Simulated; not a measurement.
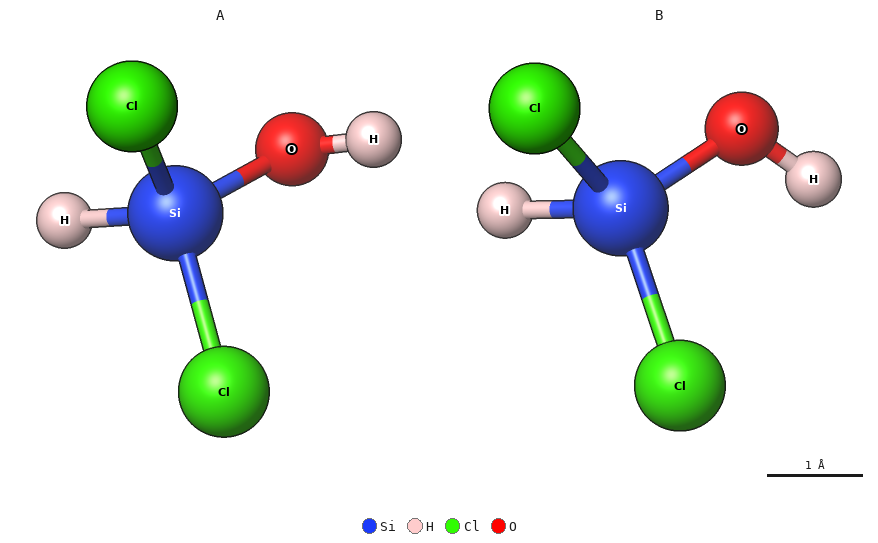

Two geometries of SiH2OCl2, drawn at one scale. One is the start of a relaxation, the other its converged end. Style: ball-and-stick. Shown at a tilt.

These are results of an electronic-structure code, RKS PBE0-D4/def2-SVP, not measurements. Set-up: no spin polarisation; force threshold 0.03 eV/Å; at most 50 steps.

> Which of the two is the end point?

Structure A is the relaxed one. The run was meant to prepare an end point of a later path (reaction) calculation, from a guessed geometry; whether the relaxed structure still is that end point isn't judged here. After 9 accepted moves (11 points after the start) the energy has fallen by 22.7 kJ/mol. Largest force component: 1.3 eV/Å at the start, 0.006 eV/Å at the end. The line search rejected the trial steps at points 5, 9 of the run, counted from 0. The largest move after the best rigid fit is that of an H atom, 0.58 Å. Largest moves by element: H 0.58 Å, Cl 0.39 Å, O 0.38 Å, Si 0.10 Å. Some distances before and after: Cl–Si 2.086 → 2.056 Å, H–Si 1.454 → 1.473 Å, Cl–Si 2.049 → 2.056 Å. Among the angles between lasting bonds that change: H–Si–Cl 93.1° → 110.1°, H–Si–O 117.0° → 107.4°, Cl–Si–Cl 112.6° → 107.2°. Among other motions, groups turn about O–Si by about 75°. Cost: 34 s on 1 thread of Arm Neoverse V1, with other jobs on the host, peak memory 0.14 GiB.
